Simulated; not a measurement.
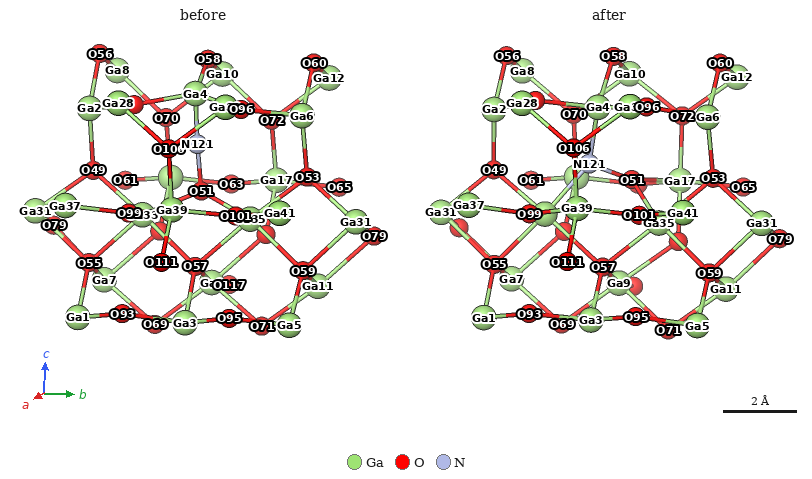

The structure of a defect cell of composition Ga48O72N (cell charge −1) before (left) and after (right) a relaxation, at one scale.

The picture is a ball-and-stick view of the atoms within 5.0 Å of the atom that moves most (axes of the cell of the calculation (origin shifted)), seen slightly off an axis.

Method: DFT, PBEsol, PAW, plane waves. Set-up: plane-wave cutoff 420 eV; k-point mesh 1 × 1 × 1; mesh shifted by (0.25, 0.25, 0.25); no spin polarisation; atoms relaxed in a fixed cell; force threshold 0.03 eV/Å; at most 80 steps.

> What changed between the two?

The energy falls by 8.358 eV per cell of the calculation in 16 geometry steps. Largest force component: 15 eV/Å at the start, 0.027 eV/Å at the end. The largest move is that of an O atom, 0.89 Å roughly along [−2 2 1]. Largest moves by element: O 0.89 Å, N 0.78 Å, Ga 0.41 Å. The cell stays as it was. Near-neighbour distances that change, for instance: Ga–O 3.077 → 2.124 Å, Ga–O 1.764 → 2.651 Å, Ga–N 2.528 → 1.860 Å, Ga–N 1.523 → 1.811 Å. New bonds form: Ga–N (2.53 → 1.86 Å), Ga–O (3.08 → 2.12 Å). Bonds break: Ga–O (1.76 → 2.65 Å). Bond angles that change, for instance: Ga–N–O 177.2° → 111.9°, O–Ga–N 89.3° → 115.7°, O–Ga–O 113.5° → 88.1°. Cost: 36 s on 1 × NVIDIA GB300 Max-Q with 8 threads of Arm Neoverse-V2, peak memory 2.4 GiB.

Limits of the set-up: the cell is charged, on a uniform background, and energies carry no finite-size correction.
